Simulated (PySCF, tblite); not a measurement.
**C4H13GaOSi: geometry, infrared bands and NMR shifts**

Aim: predict the infrared bands and NMR shifts of C4H13GaOSi (`C[O][GaH][C@H](C)[SiH2]C`).

The runs use tblite 0.8.0 and PySCF 2.14.0, with density-fitted response routines of our own; the level of theory stands in each step. All values are computed, except where a source is named. Atoms are numbered from 0 throughout.

### 1 The molecule as given

20 atoms, charge 0, multiplicity 1; geometry from: force field or distance geometry start.

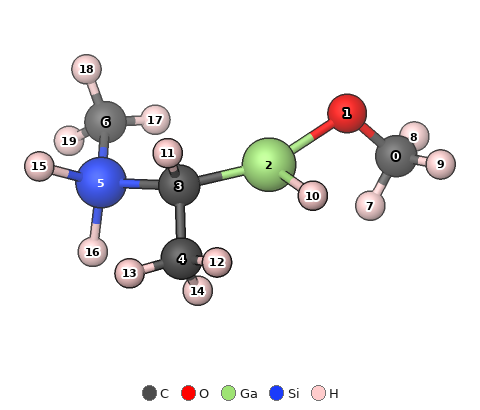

As it starts; carbon dark grey, oxygen red, gallium green, silicon blue, hydrogen pink, atoms numbered; sticks join atoms by distance.

### 2 Optimising the geometry with GFN2-xTB

Job settings and geometry (Å):

```
{"job": {"kind": "relax", "xc": "GFN2-xTB", "basis": "xTB"}, "charge": 0, "multiplicity": 1}
C      3.383700     1.340800     0.476500
O      2.384500     0.990900     1.380500
Ga     1.084600    -0.210200     0.584200
C     -0.555100    -0.941700     0.195500
C     -0.258100    -1.949400    -0.910200
Si    -2.183600    -0.196500    -0.281000
C     -2.413600     1.552500     0.267300
H      2.992800     1.075100    -0.530300
H      3.572900     2.425800     0.483100
H      4.330300     0.826700     0.645000
H      2.153800    -1.502700     0.603100
H     -0.762700    -1.577300     1.112800
H      0.527100    -2.654100    -0.592500
H     -1.194400    -2.459200    -1.154400
H      0.041400    -1.334800    -1.799600
H     -3.331500    -0.981800     0.212800
H     -2.222500    -0.216700    -1.755800
H     -1.511900     2.172100     0.198600
H     -2.890800     1.642500     1.286600
H     -3.152200     2.008700    -0.425200
```

Launch:

```bash
OMP_NUM_THREADS=1 python probes_run.py task.json out
```

One launch serves the whole session: the jobs run in the order shown.

What it wrote:

```text
step      E/eV     max force
  0    -601.80214    4.905
  1    -602.29748    2.219
  2    -602.46740    1.020
  3    -602.55321    0.780
  4    -602.61837    0.961
  5    -602.68145    0.927
  6    -602.72551    0.613
  7    -602.76190    0.638
  8    -602.79353    0.672
  9    -602.82482    0.557
 10    -602.85448    0.543
 11    -602.87634    0.434
 12    -602.89483    0.424
 13    -602.91493    0.508
 14    -602.93700    0.568
 15    -602.96038    0.542
 16    -602.98293    0.415
 17    -603.00000    0.327
 18    -603.01636    0.365
 19    -603.03732    0.313
 20    -603.05648    0.344
 21    -603.07603    0.348
 22    -603.09796    0.315
 23    -603.12172    0.368
 24    -603.14388    0.314
 25    -603.15839    0.345
 26    -603.13594    0.772
 27    -603.17430    0.236
 28    -603.18097    0.215
 29    -603.20108    0.281
 30    -603.20629    0.276
 31    -603.22440    0.230
 32    -603.23496    0.279
 33    -603.24792    0.251
 34    -603.25703    0.237
 35    -603.26672    0.180
 36    -603.27703    0.278
 37    -603.28985    0.311
 38    -603.30219    0.275
 39    -603.30973    0.368
 40    -603.31852    0.262
 41    -603.32657    0.243
 42    -603.34676    0.233
 43    -603.35435    0.244
 44    -603.36331    0.176
 45    -603.36779    0.197
 46    -603.37363    0.189
 47    -603.37973    0.148
 48    -603.38506    0.119
 49    -603.38841    0.121
 50    -603.39095    0.124
 51    -603.39384    0.113
 52    -603.39765    0.131
 53    -603.40132    0.112
 54    -603.40335    0.112
 55    -603.40554    0.113
 56    -603.40789    0.116
 57    -603.41061    0.128
 58    -603.41325    0.158
 59    -603.41571    0.151
 60    -603.41789    0.123
 61    -603.42005    0.112
 62    -603.42250    0.128
 63    -603.42524    0.147
 64    -603.42791    0.162
 65    -603.43016    0.113
 66    -603.43219    0.114
 67    -603.43463    0.123
 68    -603.43783    0.212
 69    -603.44151    0.249
 70    -603.44522    0.185
 71    -603.44923    0.164
 72    -603.45397    0.156
 73    -603.45923    0.209
 74    -603.46400    0.191
 75    -603.46803    0.143
 76    -603.47208    0.149
 77    -603.47654    0.190
 78    -603.48076    0.239
 79    -603.48474    0.173
 80    -603.48799    0.132
 81    -603.49064    0.136
 82    -603.49259    0.151
 83    -603.49554    0.106
 84    -603.49743    0.077
 85    -603.49936    0.102
 86    -603.50156    0.114
 87    -603.50418    0.136
 88    -603.50720    0.141
 89    -603.51032    0.187
 90    -603.51320    0.142
 91    -603.51570    0.151
 92    -603.51857    0.134
 93    -603.52210    0.107
 94    -603.52553    0.119
 95    -603.52841    0.135
 96    -603.53092    0.143
 97    -603.53251    0.318
 98    -603.53625    0.122
 99    -603.54055    0.122
100    -603.54538    0.154
101    -603.54892    0.189
102    -603.55236    0.114
103    -603.55602    0.189
104    -603.55849    0.162
105    -603.56128    0.133
106    -603.56557    0.268
107    -603.56829    0.107
108    -603.57106    0.114
109    -603.57486    0.134
110    -603.57659    0.117
111    -603.57886    0.094
112    -603.58015    0.074
113    -603.58141    0.071
114    -603.58279    0.053
115    -603.58336    0.054
116    -603.58383    0.045
117    -603.58412    0.034
118    -603.58444    0.034
119    -603.58486    0.041
120    -603.58543    0.052
121    -603.58599    0.049
122    -603.58644    0.040
123    -603.58678    0.040
124    -603.58710    0.039
125    -603.58741    0.044
126    -603.58773    0.041
127    -603.58804    0.037
128    -603.58836    0.042
129    -603.58871    0.044
130    -603.58904    0.040
131    -603.58932    0.035
132    -603.58956    0.032
133    -603.58980    0.036
134    -603.59010    0.045
135    -603.59048    0.050
136    -603.59093    0.051
137    -603.59142    0.061
138    -603.59196    0.071
139    -603.59257    0.066
140    -603.59326    0.053
141    -603.59381    0.043
142    -603.59415    0.040
143    -603.59433    0.036
144    -603.59446    0.021
145    -603.59456    0.021
146    -603.59469    0.028
147    -603.59482    0.039
148    -603.59500    0.043
149    -603.59523    0.033
150    -603.59552    0.040
151    -603.59586    0.041
152    -603.59627    0.052
153    -603.59678    0.072
154    -603.59712    0.069
155    -603.59772    0.057
156    -603.59818    0.063
157    -603.59907    0.070
158    -603.59975    0.075
159    -603.60087    0.077
160    -603.60143    0.055
161    -603.60126    0.114
162    -603.60186    0.031
163    -603.60199    0.031
164    -603.60250    0.033
165    -603.60264    0.037
166    -603.60304    0.044
167    -603.60346    0.035
168    -603.60382    0.040
169    -603.60412    0.036
170    -603.60436    0.049
171    -603.60451    0.048
172    -603.60469    0.028
173    -603.60486    0.024
174    -603.60501    0.028
175    -603.60514    0.027
176    -603.60529    0.026
177    -603.60545    0.026
178    -603.60570    0.031
179    -603.60606    0.034
180    -603.60640    0.042
181    -603.60650    0.073
182    -603.60676    0.017
183    -603.60683    0.016
184    -603.60689    0.017
185    -603.60694    0.017
186    -603.60703    0.021
187    -603.60711    0.022
188    -603.60722    0.023
189    -603.60734    0.031
190    -603.60750    0.035
191    -603.60768    0.032
192    -603.60784    0.034
193    -603.60796    0.025
194    -603.60805    0.019
195    -603.60810    0.014
196    -603.60813    0.016
197    -603.60816    0.012
198    -603.60820    0.015
199    -603.60825    0.021
200    -603.60834    0.029
201    -603.60848    0.044
202    -603.60872    0.054
203    -603.60910    0.051
204    -603.60963    0.039
205    -603.61023    0.061
206    -603.61089    0.056
207    -603.61146    0.059
208    -603.61193    0.048
209    -603.61227    0.056
210    -603.61255    0.035
211    -603.61271    0.037
212    -603.61282    0.021
213    -603.61294    0.021
214    -603.61302    0.027
215    -603.61310    0.027
216    -603.61320    0.023
217    -603.61330    0.024
218    -603.61338    0.022
219    -603.61347    0.028
220    -603.61357    0.030
221    -603.61372    0.032
222    -603.61389    0.036
223    -603.61408    0.028
224    -603.61428    0.033
225    -603.61447    0.028
226    -603.61463    0.025
227    -603.61476    0.023
228    -603.61490    0.021
229    -603.61503    0.027
230    -603.61516    0.021
231    -603.61519    0.057
232    -603.61532    0.022
233    -603.61540    0.016
234    -603.61559    0.017
235    -603.61569    0.021
236    -603.61584    0.028
237    -603.61597    0.035
238    -603.61616    0.036
239    -603.61638    0.038
240    -603.61665    0.036
241    -603.61695    0.038
242    -603.61731    0.042
243    -603.61766    0.041
244    -603.61799    0.030
245    -603.61812    0.049
246    -603.61827    0.033
247    -603.61839    0.028
248    -603.61858    0.023
249    -603.61876    0.021
250    -603.61890    0.027
251    -603.61901    0.022
252    -603.61911    0.032
253    -603.61921    0.018
254    -603.61930    0.018
255    -603.61937    0.014
256    -603.61943    0.016
257    -603.61950    0.017
258    -603.61955    0.017
259    -603.61962    0.019
260    -603.61969    0.018
261    -603.61976    0.018
262    -603.61983    0.020
263    -603.61989    0.020
264    -603.61997    0.018
265    -603.62007    0.023
266    -603.62020    0.023
267    -603.62031    0.021
268    -603.62040    0.023
269    -603.62052    0.027
270    -603.62066    0.032
271    -603.62085    0.032
272    -603.62103    0.027
273    -603.62120    0.028
274    -603.62137    0.035
275    -603.62155    0.031
276    -603.62175    0.039
277    -603.62188    0.035
278    -603.62198    0.026
279    -603.62204    0.015
280    -603.62211    0.015
281    -603.62213    0.014
282    -603.62217    0.011
283    -603.62219    0.009
```

Along the way: (not every step is listed)

```tsv
step	energy from step 0 (eV)	largest force (eV/Å)
0	0.0000	4.9046
1	-0.4953	2.2185
2	-0.6653	1.0200
3	-0.7511	0.7796
4	-0.8162	0.9610
5	-0.8793	0.9275
6	-0.9234	0.6132
7	-0.9598	0.6382
8	-0.9914	0.6716
35	-1.4646	0.1799
62	-1.6204	0.1282
89	-1.7082	0.1872
116	-1.7817	0.0453
143	-1.7922	0.0361
170	-1.8022	0.0495
197	-1.8060	0.0122
224	-1.8121	0.0330
251	-1.8169	0.0222
278	-1.8198	0.0260
279	-1.8199	0.0154
280	-1.8200	0.0147
281	-1.8200	0.0141
282	-1.8200	0.0110
283	-1.8201	0.0088
```

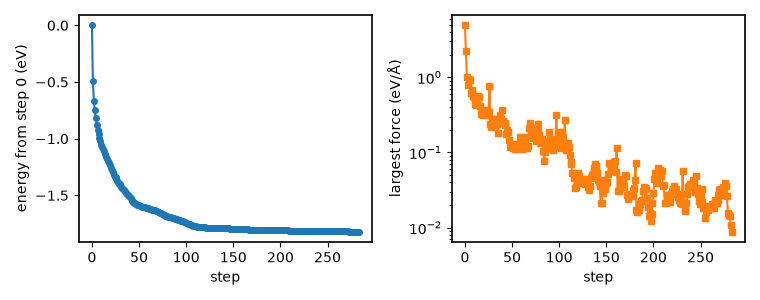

Energy and force, step by step.

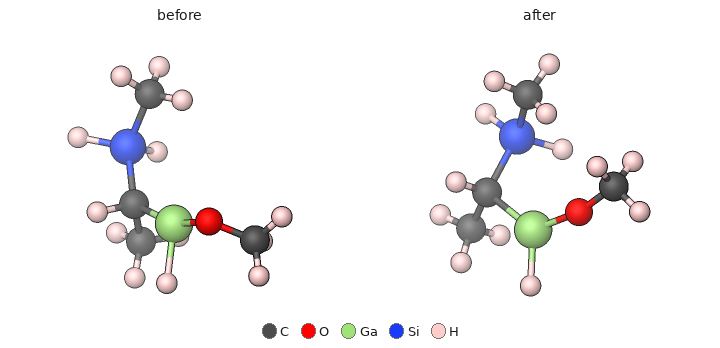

The geometry before (left) and after (right).

Distances of close pairs at the start and the end, largest changes first:

```tsv
bond	before (Å)	after (Å)	change (Å)
Ga2–C3	1.837	2.065	+0.228
O1–Ga2	1.941	1.719	-0.222
Ga2–H10	1.678	1.574	-0.104
Si5–C6	1.847	1.899	+0.051
C3–Si5	1.853	1.901	+0.048
C6–H18	1.129	1.087	-0.043
C3–H11	1.135	1.097	-0.038
C4–H14	1.122	1.091	-0.031
```

The final coordinates are the input of the step that follows.

### 3 Vibrational analysis with GFN2-xTB

Job settings and geometry (Å):

```
{"job": {"kind": "ir", "xc": "GFN2-xTB", "basis": "xTB"}, "charge": 0, "multiplicity": 1}
C      2.584988     1.965561     0.514277
O      2.189290     0.617565     0.417835
Ga     1.322989    -0.859415     0.270761
C     -0.689528    -1.297771     0.126732
C     -0.757809    -2.650506    -0.574978
Si    -1.622563     0.110742    -0.745492
C     -1.547203     1.629681     0.391107
H      2.084002     2.571932    -0.245252
H      2.340886     2.365489     1.502662
H      3.665479     2.034643     0.364776
H      2.408060    -1.999151     0.241606
H     -1.076208    -1.405532     1.147307
H     -0.039740    -3.356792    -0.141911
H     -1.753835    -3.084265    -0.487391
H     -0.522397    -2.548306    -1.635194
H     -3.019908    -0.299446    -0.978850
H     -0.993976     0.393533    -2.051906
H     -0.517778     1.830980     0.680878
H     -2.122399     1.476576     1.300124
H     -1.937498     2.515160    -0.100126
```

What it wrote:

```text
mode    cm-1     km/mol
  1      21.5      0.18
  2      47.3      0.07
  3      63.0      0.21
  4      72.3      0.06
  5     107.0      0.07
  6     119.2      7.89
  7     125.9     10.61
  8     152.5      9.67
  9     177.3      9.36
 10     191.4      0.25
 11     196.1      2.66
 12     267.9      6.53
 13     322.0     44.34
 14     390.8     20.01
 15     446.3     25.57
 16     486.8     84.28
 17     546.2     71.08
 18     580.3     26.96
 19     663.8    190.35
 20     709.9     29.64
 21     755.8     80.50
 22     786.1    207.15
 23     821.5     76.89
 24     839.6    282.22
 25     954.4      7.37
 26     989.9      7.13
 27    1055.7     20.14
 28    1087.4     31.41
 29    1105.9    208.41
 30    1134.4      3.98
 31    1136.3      1.24
 32    1250.4     27.30
 33    1363.1     12.45
 34    1409.3      2.06
 35    1413.4      1.39
 36    1470.9      0.64
 37    1483.0      0.16
 38    1484.7      0.70
 39    1486.2      2.16
 40    1488.5      0.69
 41    1493.1      5.63
 42    1557.2    659.40
 43    2135.2    318.03
 44    2166.3    323.30
 45    2875.9     43.95
 46    2913.0     31.80
 47    2932.1     46.22
 48    2938.5     39.34
 49    2953.1     51.75
 50    2987.3     32.79
 51    2997.7     35.62
 52    3016.4     22.08
 53    3032.9     20.98
 54    3049.7     24.09
```

The strongest bands and the atoms that carry them (share of the mass-weighted mode):

```tsv
cm⁻¹	km/mol	atoms
487	84.3	H15 26 %, H16 25 %, C3 17 %
664	190.3	H15 31 %, H16 29 %, C6 12 %, H19 12 %
786	207.2	H15 38 %, H16 37 %, Si5 13 %
840	282.2	H19 34 %, H17 18 %, C6 14 %, Si5 11 %
1106	208.4	O1 55 %, C0 42 %
1557	659.4	H10 97 %
2135	318.0	H16 95 %
2166	323.3	H15 95 %
```

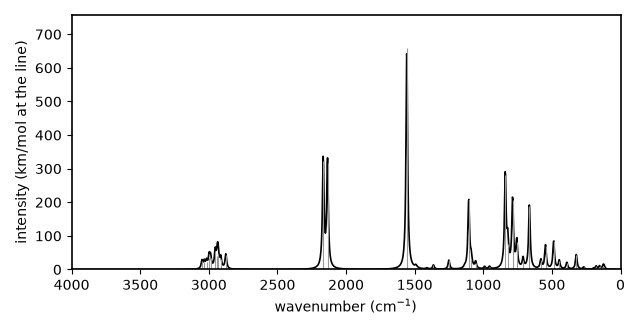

The infrared spectrum from these modes, unscaled. Lines are broadened to a width of 14 cm⁻¹ (Lorentzian).

### 4 Shielding tensors: PBE0/pcSseg-1

The job, as its differences from that of step 3:

```diff
@@ -1,2 +1,2 @@
-{"job": {"kind": "ir", "xc": "GFN2-xTB", "basis": "xTB"}, "charge": 0, "multiplicity": 1}
+{"job": {"kind": "nmr", "xc": "PBE0", "basis": "pcSseg-1"}, "charge": 0, "multiplicity": 1}
 C      2.584988     1.965561     0.514277
```

Level: GIAO PBE0/pcSseg-1 NMR shielding, non-relativistic, gas phase.

What it wrote:

```text
coarse grid: 71864 points
cycle   1  E = -2448.7211762669  dE = -1.831e-01  |g| = 1.259e+00  |ddm| = 3.954e+00
cycle   2  E = -2448.2115200050  dE =  5.097e-01  |g| = 2.047e+00  |ddm| = 2.038e+00
cycle   3  E = -2448.8944250740  dE = -6.829e-01  |g| = 4.033e-01  |ddm| = 1.590e+00
cycle   4  E = -2448.9238475870  dE = -2.942e-02  |g| = 9.811e-02  |ddm| = 3.175e-01
cycle   5  E = -2448.9252261479  dE = -1.379e-03  |g| = 2.920e-02  |ddm| = 9.845e-02
cycle   6  E = -2448.9254258921  dE = -1.997e-04  |g| = 8.394e-03  |ddm| = 3.408e-02
cycle   7  E = -2448.9254435162  dE = -1.762e-05  |g| = 1.739e-03  |ddm| = 8.625e-03
cycle   8  E = -2448.9254440998  dE = -5.836e-07  |g| = 5.656e-04  |ddm| = 1.927e-03
final grid: 151096 points
cycle   9  E = -2448.9254478064  dE = -2.501e-08  |g| = 7.144e-04  |ddm| = 2.025e-03
cycle  10  E = -2448.9254476968  dE =  1.096e-07  |g| = 9.590e-04  |ddm| = 1.454e-03
cycle  11  E = -2448.9254479361  dE = -2.394e-07  |g| = 1.111e-04  |ddm| = 8.968e-04
cycle  12  E = -2448.9254479388  dE = -2.702e-09  |g| = 1.367e-05  |ddm| = 8.927e-05
cycle  13  E = -2448.9254479389  dE = -2.638e-11  |g| = 7.531e-06  |ddm| = 1.551e-05
converged SCF energy = -2448.9254479389

GIAO shielding tensors (ppm)
atom      isotropic    diamagn.    paramagn.     s11        s22        s33       span
  0 C      126.177     240.955    -114.778     96.321     99.254    182.956     86.634
  1 O      245.105     402.623    -157.518    142.709    204.949    387.657    244.948
  2 Ga    1391.320    2642.156   -1250.836   1219.830   1276.502   1677.627    457.797
  3 C      169.573     257.987     -88.415    160.229    170.414    178.075     17.847
  4 C      172.644     245.413     -72.769    163.446    167.578    186.907     23.461
  5 Si     389.230     881.631    -492.401    353.947    375.906    437.837     83.890
  6 C      192.625     255.715     -63.090    188.304    191.391    198.181      9.877
  7 H       27.214      29.978      -2.765     22.664     25.501     33.477     10.814
  8 H       27.247      28.718      -1.471     23.257     24.637     33.846     10.590
  9 H       27.043      26.673       0.370     22.586     24.753     33.790     11.204
 10 H       26.058      29.421      -3.363     19.316     20.969     37.889     18.572
 11 H       31.219      34.450      -3.230     26.833     30.128     36.698      9.865
 12 H       29.752      28.939       0.813     24.243     28.324     36.689     12.446
 13 H       30.034      28.410       1.624     24.881     27.633     37.587     12.705
 14 H       30.645      29.908       0.737     26.274     28.561     37.101     10.827
 15 H       27.332      30.110      -2.778     23.587     25.517     32.893      9.306
 16 H       27.521      31.029      -3.508     24.765     25.848     31.951      7.185
 17 H       31.272      35.254      -3.982     25.181     30.319     38.314     13.133
 18 H       31.524      31.666      -0.142     27.327     28.666     38.580     11.253
 19 H       31.504      30.224       1.279     27.026     27.603     39.882     12.857
```

It took 38 s on 1 thread of Arm Neoverse V2, shared host; peak memory 1.1 GiB.

Shifts follow as δ = σ(reference) − σ, with reference shieldings (ppm) from runs at the same level and on the same kind of geometry: ¹H TMS 31.72, ¹³C TMS 186.9, ²⁹Si TMS 349.2, ¹⁷O H2O 336.1. The references are single molecules in the gas phase, so shifts against H2O, NH3, PH3, H3PO4 or CFCl3 are not on the usual liquid scales and can be off by tens of ppm. Atoms listed in one row are averaged.

```tsv
atoms	environment	σ (ppm)	δ (ppm)
C0	methyl carbon bonded to O	126.2	60.7
C3	sp3 CH bonded to Ga and Si	169.6	17.4
C4	methyl carbon	172.6	14.3
C6	methyl carbon bonded to Si	192.6	-5.7
H10	hydrogen on a Ga bonded to C, O	26.06	5.66
H7, H8, H9	hydrogen on a methyl carbon bonded to O	27.17	4.55
H15	hydrogen on a silicon bonded to 2 C	27.33	4.38
H16	hydrogen on a silicon bonded to 2 C	27.52	4.20
H12, H13, H14	hydrogen on a methyl carbon	30.14	1.57
H11	hydrogen on an sp3 CH bonded to Ga and Si	31.22	0.50
H17, H18, H19	hydrogen on a methyl carbon bonded to Si	31.43	0.28
O1	oxygen bonded to C, Ga	245.1	91.0
Ga2	Ga bonded to C, O, H	1391	–
Si5	silicon bonded to 2 C, 2 H	389.2	-40.1
```

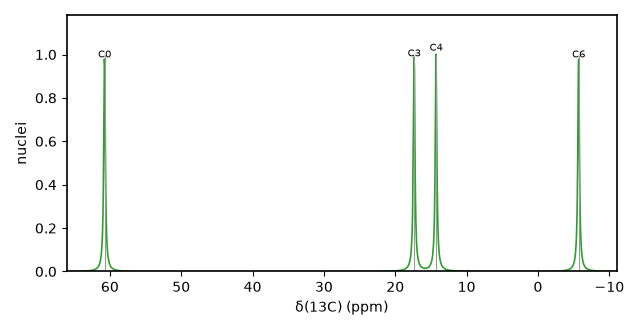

¹³C lines at the computed shifts, without couplings. Lines are broadened to a width of 0.27 ppm (Lorentzian).

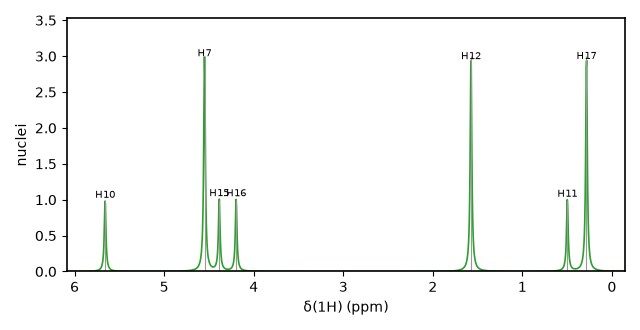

¹H lines at the computed shifts, without couplings. Lines are broadened to a width of 0.02 ppm (Lorentzian).

The run also stored atomic charges by several schemes (e):

```tsv
atoms	Mulliken	IAO	Hirshfeld	ESP fit
C0	0.03	-0.18	-0.04	-0.21
O1	-0.78	-0.59	-0.30	-0.40
Ga2	0.87	0.75	0.49	0.65
C3	-0.89	-0.64	-0.21	-0.08
C4	-0.22	-0.40	-0.13	-0.34
Si5	0.66	0.76	0.32	0.57
C6	-0.64	-0.71	-0.21	-0.61
```

ESP fit charges:

C0 -0.21; O1 -0.40; Ga2 0.65; C3 -0.08; C4 -0.34; Si5 0.57; C6 -0.61; H7 0.11; H8 0.11; H9 0.11; H10 -0.24; H11 0.01; H12 0.07; H13 0.09; H14 0.08; H15 -0.17; H16 -0.15; H17 0.12; H18 0.14; H19 0.16

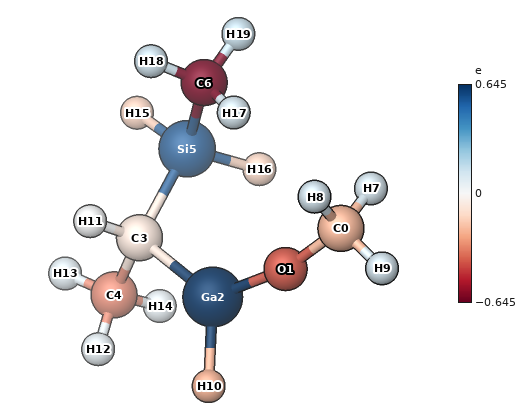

ESP fit charges, as colours on the atoms.

Mayer bond orders: C0–O1 0.89, O1–Ga2 0.85, Ga2–C3 0.81, C3–C4 1.01, C3–Si5 0.88, Si5–C6 0.95.

### 5 What came out

```
                                                              quantity                                         value
                             strongest single infrared mode (GFN2-xTB)                         1557 cm⁻¹, 659 km/mol
                                          zero-point energy (GFN2-xTB)                                 94.7 kcal/mol
                                ¹³C shifts against TMS (PBE0/pcSseg-1)                    60.7, 17.4, 14.3, -5.7 ppm
¹H shifts against TMS (PBE0/pcSseg-1, means over atoms taken as alike)  5.66, 4.55, 4.38, 4.20, 1.57, 0.50, 0.28 ppm
                                ¹⁷O shifts against H2O (PBE0/pcSseg-1)                                      91.0 ppm
                               ²⁹Si shifts against TMS (PBE0/pcSseg-1)                                     -40.1 ppm
                                      shieldings of Ga (PBE0/pcSseg-1)                                Ga2 1391.3 ppm
```

What this shows: Over 283 steps the energy fell by 1.820 eV; of the close pairs, Ga2–C3 changed most, 1.837 to 2.065 Å. All 54 modes are real, so the xTB geometry is a minimum. The strongest single mode, at 1557 cm⁻¹, moves mainly H10. GFN2-xTB is a fitted tight-binding method: band positions and strengths are rough. Its intensities can rank the bands wrongly. At PBE0/pcSseg-1: Shielding is most anisotropic at Ga2 (span 458 ppm, paramagnetic term -1251 ppm). Spin-orbit coupling is left out, which matters for shieldings and couplings at and beside the heavy atoms.
